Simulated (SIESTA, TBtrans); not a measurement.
# 5 layers of MgO(001) between V(100) leads (relaxed at zero bias, lead layers held): electron transport, part 3 of 3

Which level of theory is enough for the transmission of 5 layers of MgO(001) between V(100) leads (relaxed at zero bias, lead layers held)? The current runs along the third cell vector; the first and last atoms are layers of the leads.

SIESTA 5.4.2 and TBtrans 5.4.2; PBE, numerical atomic orbitals (DZP), PseudoDojo norm-conserving files converted to PSML; other levels are named step by step (the session's first sound run).

So far, conductance (G₀): step 5 (transmission at zero bias, case PBE, DZP, periodic) 1.2e-5. Also open channels of the lead: step 5 2.54.

## Step 6: Self-consistent junction, 0 V, case basis SZP

This step: PBE, numerical atomic orbitals (SZP), PseudoDojo norm-conserving files converted to PSML; periodic run of the junction (SIESTA 5.4.2).

Changed here: basis SZP. A smaller basis is cheaper as a rule and a larger one more complete; the conductance shows what that is worth. The electrode was run again at this level first.

DEV.fdf

```
SystemLabel DEV
NumberOfAtoms 27
NumberOfSpecies 3
%block ChemicalSpeciesLabel
  1 23 V
  2 8 O
  3 12 Mg
%endblock ChemicalSpeciesLabel
LatticeConstant 1.0 Ang
%block LatticeVectors
  2.990000 0.000000 0.000000
  0.000000 2.990000 0.000000
  0.000000 0.000000 36.700000
%endblock LatticeVectors
AtomicCoordinatesFormat Ang
%block AtomicCoordinatesAndAtomicSpecies
  0.000000 0.000000 0.747500 1
  1.495000 1.495000 2.242500 1
  0.000000 0.000000 3.737500 1
  1.495000 1.495000 5.232500 1
  0.000000 0.000000 6.727500 1
  1.495000 1.495000 8.222500 1
  -0.000000 -0.000000 9.785963 1
  1.495000 1.495000 11.114038 1
  1.495000 1.495000 13.327620 2
  -0.000000 0.000000 13.294757 3
  0.000000 0.000000 15.467462 2
  1.495000 1.495000 15.476941 3
  1.495000 1.495000 17.602210 2
  0.000000 -0.000000 17.601662 3
  -0.000000 -0.000000 19.737633 2
  1.495000 1.495000 19.730736 3
  1.495000 1.495000 21.876189 2
  -0.000000 0.000000 21.912219 3
  1.495000 1.495000 24.082172 1
  0.000000 -0.000000 25.403747 1
  1.495000 1.495000 26.945805 1
  0.000000 0.000000 28.477500 1
  1.495000 1.495000 29.972500 1
  0.000000 0.000000 31.467500 1
  1.495000 1.495000 32.962500 1
  0.000000 0.000000 34.457500 1
  1.495000 1.495000 35.952500 1
%endblock AtomicCoordinatesAndAtomicSpecies
XC.Functional GGA
XC.Authors PBE
PAO.BasisSize SZP
PAO.EnergyShift 0.01 Ry
PAO.SplitNorm 0.15
Mesh.Cutoff 300 Ry
ElectronicTemperature 300 K
Spin non-polarized
MaxSCFIterations 200
SCF.MustConverge true
SCF.DM.Tolerance 0.0001
SCF.H.Tolerance 0.001 eV
SCF.Mixer.Method Pulay
SCF.Mixer.Weight 0.05
SCF.Mixer.History 10
WriteMullikenPop 1
%block kgrid.MonkhorstPack
  10 0 0 0.0
  0 10 0 0.0
  0 0 2 0.0
%endblock kgrid.MonkhorstPack
%block TS.Elecs
  Left
  Right
%endblock TS.Elecs
%block TS.Elec.Left
  HS ELEC.TSHS
  DM-init bulk
  chemical-potential Left
  semi-inf-direction -A3
  electrode-position 1
  bulk true
  Eta 0.0001 eV
  Out-of-core true
  tbt.Out-of-core false
%endblock TS.Elec.Left
%block TS.Elec.Right
  HS ELEC.TSHS
  DM-init bulk
  chemical-potential Right
  semi-inf-direction +A3
  electrode-position end -1
  bulk true
  Eta 0.0001 eV
  Out-of-core true
  tbt.Out-of-core false
%endblock TS.Elec.Right
%block TS.ChemPots
  Left
  Right
%endblock TS.ChemPots
%block TS.ChemPot.Left
  mu V/2
  contour.eq
    begin
      C-Left
      T-Left
    end
%endblock TS.ChemPot.Left
%block TS.Contour.C-Left
  part circle
  from -100.0 eV + V/2 to -10 kT + V/2
  points 40
  method g-legendre
%endblock TS.Contour.C-Left
%block TS.Contour.T-Left
  part tail
  from prev to inf
  points 10
  method g-fermi
%endblock TS.Contour.T-Left
%block TS.ChemPot.Right
  mu -V/2
  contour.eq
    begin
      C-Right
      T-Right
    end
%endblock TS.ChemPot.Right
%block TS.Contour.C-Right
  part circle
  from -100.0 eV - V/2 to -10 kT - V/2
  points 40
  method g-legendre
%endblock TS.Contour.C-Right
%block TS.Contour.T-Right
  part tail
  from prev to inf
  points 10
  method g-fermi
%endblock TS.Contour.T-Right
TS.Elecs.Neglect.Principal true
TS.Contours.Eq.Pole 2.5 eV
%block TS.Contours.nEq
  neq
%endblock TS.Contours.nEq
%block TS.Contour.nEq.neq
  part line
  from -|V|/2 - 5 kT to |V|/2 + 5 kT
  delta 0.02 eV
  method mid-rule
%endblock TS.Contour.nEq.neq
Diag.ParallelOverK true
SaveElectrostaticPotential true
DM.UseSaveDM true
SolutionMethod diagon
TS.HS.Save true
```

Command:

```
$ OMP_NUM_THREADS=1 mpirun -n 4 siesta DEV.fdf > szp.scf0.out
```

What it wrote:

```text
[...]
initatomlists: Number of atoms, orbitals, and projectors:     27   306   411
siesta: k-grid: Number of k-points = 116
Attempting to read DM from file... Failed...
InitMesh: MESH = 32 x 32 x 384 = 393216
[...]
iscf     Eharris(eV)        E_KS(eV)     FreeEng(eV)     dDmax    Ef(eV) dHmax(eV)
[...]
scf:   37   -44461.851305   -44461.851305   -44461.909937  0.000024 -5.161903  0.002138
   scf:   38   -44461.851308   -44461.851306   -44461.909937  0.000037 -5.161900  0.001579
   scf:   39   -44461.851306   -44461.851306   -44461.909937  0.000013 -5.161936  0.001658
   scf:   40   -44461.851308   -44461.851307   -44461.909937  0.000036 -5.161947  0.000742
[...]
SCF Convergence by DM+H criterion
max |DM_out - DM_in|         :     0.0000360193
max |H_out - H_in|      (eV) :     0.0007423258
SCF cycle converged after 40 iterations
siesta:         Total =  -44461.851307
siesta:         Fermi =      -5.161947
Job completed
```

The job ended after 3.1 min (4 MPI ranks of Arm Neoverse V1, shared host; peak memory 1 GiB).

Numbers from this step:

```yaml
free_energy: -44461.9099 eV
fermi_energy: -5.162 eV
orbitals: 306
lead_step: 0.01758 eV
```

The potential energy less E_F, planar mean oscillates, so the rows of the table below give means over windows of 1.53 Å about each position, cut where the curve ends. Its first 14 maxima inside the range that stand out by 2 % of the span (Å: eV): 1.4: -6.52, 3.0: -6.42, 4.5: -6.41, 6.0: -6.43, 7.5: -6.40, 9.0: -5.50, 10.4: -9.10, 12.2: -1.90, 14.4: -2.30, 16.5: -2.60, 18.6: -2.58, 20.8: -2.28, 23.0: -1.98, 24.8: -9.18. Its first 14 minima: 0.8: -21.0, 2.2: -20.8, 3.8: -20.4, 5.3: -21.0, 6.7: -20.9, 8.2: -21.0, 9.7: -21.0, 11.2: -20.9, 13.4: -19.7, 15.4: -19.5, 17.6: -20.2, 19.7: -20.0, 21.9: -20.1, 24.1: -21.4.

Electrostatic, planar mean. The potential energy less E_F, planar mean by z; means over each step:

| z (Å) | potential energy less E_F, planar mean (eV) |
| --- | --- |
| 0.77 | -12.9 |
| 2.29 | -12.9 |
| 3.82 | -13.0 |
| 5.35 | -12.9 |
| 6.88 | -13.0 |
| 8.41 | -12.6 |
| 9.95 | -14.0 |
| 11.47 | -11.3 |
| 13.00 | -10.8 |
| 14.53 | -6.07 |
| 16.06 | -9.19 |
| 17.59 | -11.7 |
| 19.12 | -8.99 |
| 20.65 | -6.10 |
| 22.18 | -11.0 |
| 23.71 | -11.3 |
| 25.24 | -14.0 |
| 26.77 | -12.7 |
| 28.30 | -12.7 |
| 29.83 | -12.9 |
| 31.36 | -12.9 |
| 32.89 | -12.9 |
| 34.42 | -12.9 |
| 35.95 | -13.4 |

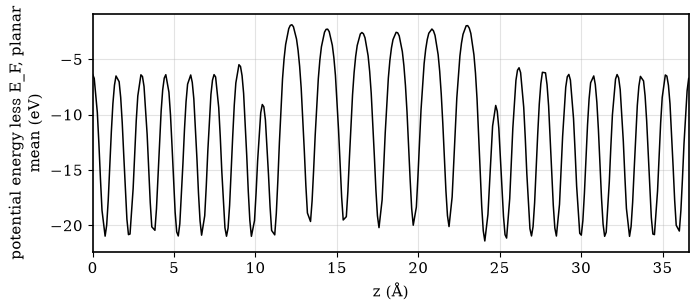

Potential energy less E_F, planar mean against z.

Counted from each run's Fermi level, the end layer's on-site energies lie 0.018 eV from those of the bulk electrode, a small step on average. The largest force on an atom between the electrode layers is 0.53 eV/Å.

## Step 7: Transmission at zero bias, case basis SZP

This step: PBE, numerical atomic orbitals (SZP), PseudoDojo norm-conserving files converted to PSML; Hamiltonian of the periodic cell between leads' self-energies (TBtrans 5.4.2).

TBT.fdf

```
TS.Voltage 0 eV
TBT.HS DEV.TSHS
%block TBT.k
  18 0 0 0.0
  0 18 0 0.0
  0 0 1 0.0
%endblock TBT.k
%block TBT.Contour.line
  from -1.02 eV to 1.02 eV
  delta 0.04 eV
  method mid-rule
%endblock TBT.Contour.line
TBT.T.Bulk true
TBT.DOS.Gf true
TBT.T.Eig 0
TBT.Elecs.Eta 0.0001 eV
%include DEV.fdf
```

Command:

```
$ OMP_NUM_THREADS=1 mpirun -n 4 tbtrans TBT.fdf > szp.tbt0.out
```

What it wrote:

```text
[set-up: chosen lines alone; mixer, timer, moment and ruler lines and repeats of a warning are left out throughout]
                           *  WELCOME TO TBtrans  *
reinit: Reading from file TBT.fdf
reinit: System Label: DEV
tbt: Number of transport k-points = 164
tbt: Electronic temperature (reference)             =  300.0000 K
tbt: No applied bias
tbt:           >> Electrodes <<
tbt: >> Left
tbt:   Chemical shift                               =    0.000000 eV
tbt:   Electronic temperature                       =  300.000000 K
[...]
tbt:   Chemical shift                               =    0.000000 eV
tbt:   Electronic temperature                       =  300.000000 K
tbt:   Electrode self-energy imaginary Eta          =  0.1000E-03 eV
ts:              >> TBtrans contour <<
 Left principal cell is perfect!
 Right principal cell is perfect!
Region (15): [A]-device
  [ 7 -- 21 ]
  [ 1 -- 6 ]
  [ 22 -- 27 ]
  [ 18 -- 21 ]
Region (3): [TRI] device region
tbt: [memory] sum of electrode and sparse: 7.445 MB
tbt: Estimated file size of DEV.TBT.nc: 9.869 MB
[...]
Currents (ensure entire Fermi function window):
Left -> Right, V [V] / I [A]:  0.00000     V /  0.00000     A
Left -> Right, V [V] / P [W]:  0.00000     V /  0.00000     W
```

The job ended after 1.8 min (4 MPI ranks; peak memory 0.25 GiB).

Numbers from this step:

```
transmission at the Fermi level : 1.48e-5
open channels of the lead       : 2.562
conductance                     : 2.68e-5 G₀
conductance per area            : 2.32e10 S/m²
```

One spin. Transmission against energy, zero at the Fermi level:

| energy (eV) | transmission |
| --- | --- |
| -1.000 | 7.6e-5 |
| -0.880 | 4.0e-5 |
| -0.760 | 4.0e-5 |
| -0.640 | 4.0e-5 |
| -0.520 | 1.7e-5 |
| -0.400 | 1.7e-5 |
| -0.280 | 2.6e-5 |
| -0.160 | 4.6e-5 |
| -0.040 | 5.2e-5 |
| 0.000 | 1.5e-5 |
| 0.040 | 1.4e-5 |
| 0.160 | 5.2e-5 |
| 0.280 | 1.8e-4 |
| 0.400 | 2.6e-4 |
| 0.520 | 3.5e-5 |
| 0.640 | 0.00107 |
| 0.720 | 0.00938 |
| 0.760 | 0.00407 |
| 0.880 | 0.00256 |
| 1.000 | 0.0132 |

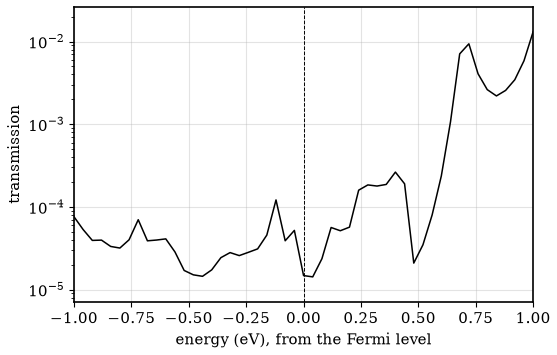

Transmission against energy.

The conductance is 2.7e-5 G0, 2.2 times that of the case PBE, DZP, periodic. That is a thermal mean; T at the Fermi level itself gives 1.5e-5 G0, and T(E) is not smooth near it. The layers next to the electrodes carry up to 3.1 times the density of states of their neighbours, as a mean over the energy window, which a clean join to the bulk electrodes would not give, so these densities of states aren't the junction's own. In two junctions of this kind that were run again with their own Hamiltonian in the electrode layers, the excess vanished and the conductance moved by 4 and 5 % (one of them with a smaller broadening too); single k-points can move more. Per area that is a resistance of 43.0 Ω µm².

## Step 8: The ladder of levels

This step: transmission of one junction over levels of basis, functional and code, with cost (SIESTA post-processed).

The levels are set side by side. They share one geometry, unless a row names other leads, so they differ by the settings that each row names.

Times from shared hosts. Ladder, by row:

| level | program | T at E_F, sum over listed spins | conductance (G0) | r.m.s. of T(E) from the first row | core-minutes, all zero-bias steps |
| --- | --- | --- | --- | --- | --- |
| PBE, DZP, periodic | TBtrans | 6.58e-6 | 1.20e-5 | 0 | 50.52 |
| basis SZP | TBtrans | 1.48e-5 | 2.68e-5 | 0.004299 | 20.84 |

1e-10 stands for smaller values and for energies where a level's lead has no channel. Table of transmission by energy, zero at the Fermi level:

| energy (eV) | PBE, DZP, periodic | basis SZP |
| --- | --- | --- |
| -1.000 | 1.0e-5 | 7.6e-5 |
| -0.800 | 1.0e-5 | 3.2e-5 |
| -0.600 | 6.4e-6 | 4.1e-5 |
| -0.400 | 1.1e-5 | 1.7e-5 |
| -0.200 | 9.3e-6 | 3.1e-5 |
| 0.000 | 6.6e-6 | 1.5e-5 |
| 0.200 | 2.3e-5 | 5.7e-5 |
| 0.240 | 0.0229 | 1.6e-4 |
| 0.400 | 2.2e-4 | 2.6e-4 |
| 0.600 | 3.6e-5 | 2.4e-4 |
| 0.720 | 4.1e-4 | 0.00938 |
| 0.800 | 0.00501 | 0.00262 |
| 0.880 | 0.0140 | 0.00256 |
| 1.000 | 0.00619 | 0.0132 |

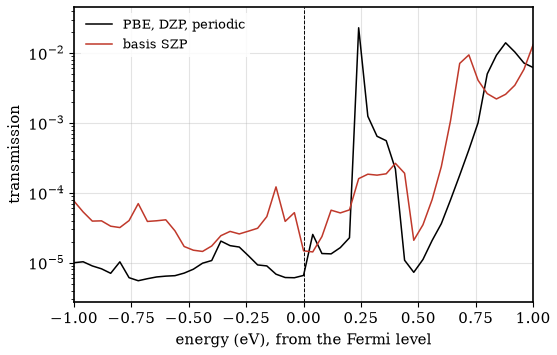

Transmission against energy.

## Step 9: What came out

| Quantity | Value |
| --- | --- |
| conductance, PBE, DZP, periodic | 1.2e-5 G₀ |
| conductance, basis SZP | 2.7e-5 G₀ |
| largest force component left on a free atom in the relaxation shown, at its settings | 0.0526 eV/Å |

In words: The conductance is 1.2e-5 G0 by PBE, DZP, periodic and spans 1.2e-5 (PBE, DZP, periodic) to 2.7e-5 G0 (basis SZP) over the 2 levels of the ladder counted here; side tests aren't counted. So the choice decides the result. In the case PBE, DZP, periodic the junction passes 4.8e-4 % of what the lead's channels allow, which is tunnelling. A band edge or a sharp feature lies within a few thermal energies of the Fermi level, so the conductance differs from T(E_F), and it and the thermopower move with small shifts of the levels. Among rungs that give a conductance the cost spans 21 to 51 core-minutes on shared hosts, where costs within about 30 % count as alike and the number of cycles enters too; no other level comes within 10 % of the conductance by PBE, DZP, periodic. In the case PBE, DZP, periodic T(E) doesn't run one way near the Fermi level; it lies from 6.1e-6 to 2.5e-5 within 0.08 eV. The transverse mesh and the energy step were not refined, so the conductance is not shown to be converged. The join to the bulk electrodes is poor in 2 of the transmission runs shown, as the density of states beside them shows, so differences of a few per cent between cases aren't significant. The barrier is strained to the lead's lattice, with one termination and registry; semilocal functionals give it too small a gap. Of the session's 8 records, 1 is not shown: repeated electrode runs and relaxations, cycles of the same form as earlier ones, some side tests of settings, or summaries that rest on unsound runs.

[Logs are printed without paths, hosts, clocks, repeated set-up lines and the standing remarks that a program may print on its own settings, such as how far it seeks lower states.]

[Hosts, paths, dates, database ids (printed as entryN), source tags and the programs' standing remarks are cut or masked in the printed files.]

[The hand estimate by Mott's formula is printed only where it lies within 25 % of the full integral.]
